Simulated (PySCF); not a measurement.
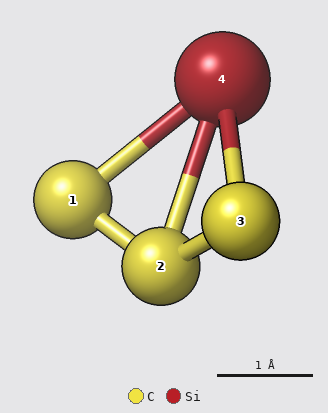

Starting structure of SiC3. The picture is a ball-and-stick view, seen at a tilt.

The start comes from GFN2-xTB. Its atoms were then displaced at random by about 0.01 Å.

Level of theory: PySCF 2.14.0, density-fitted response routines, PBE0-D3(BJ)/def2-SVP geometry optimisation, gas phase.

```xyz
4

C    -1.1549   -0.1259    0.6136
C    -0.0068   -0.7264    0.6592
C     1.1550   -0.1053    0.6207
Si    0.0447    0.9322   -0.6369
```

> Predict the outcome.

After 9 geometry steps the energy has fallen by 63.0 kJ/mol. The largest move after the best rigid fit is that of C2, 0.27 Å. Largest moves by element: C 0.27 Å, Si 0.10 Å. Among the contacts that change: C2–Si4 2.106 → 1.893 Å, C3–Si4 1.973 → 2.039 Å, C1–C2 1.297 → 1.343 Å, C2–C3 1.318 → 1.343 Å. Bond angles that change, for instance: C1–C2–C3 124.2° → 151.9°, C2–C3–Si4 76.7° → 64.3°, C2–C1–Si4 74.9° → 64.3°. Among other motions, torsion angles change about C2–C3 by about 40°, C1–C2 by about 35°, C1–Si4 by about 20°.

The structure at the end:

```xyz
4

C    -1.2960   -0.2318    0.5106
C     0.0040   -0.4694    0.7504
C     1.3096   -0.2339    0.5425
Si    0.0203    0.9097   -0.5469
```

The end point in the same view:

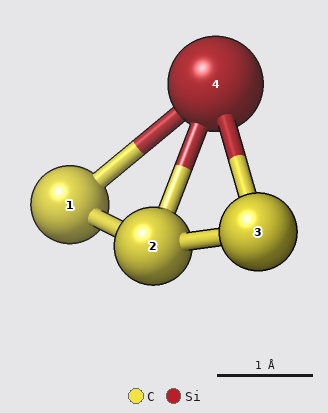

Time and hardware: the PBE0-D3(BJ)/def2-SVP geometry optimisation behind this (4 atoms in its input) took 6.5 s (wall time) on one thread of Intel Xeon 6975P-C, with a peak memory of 0.28 GiB. The host was shared with other jobs, which can slow a run.
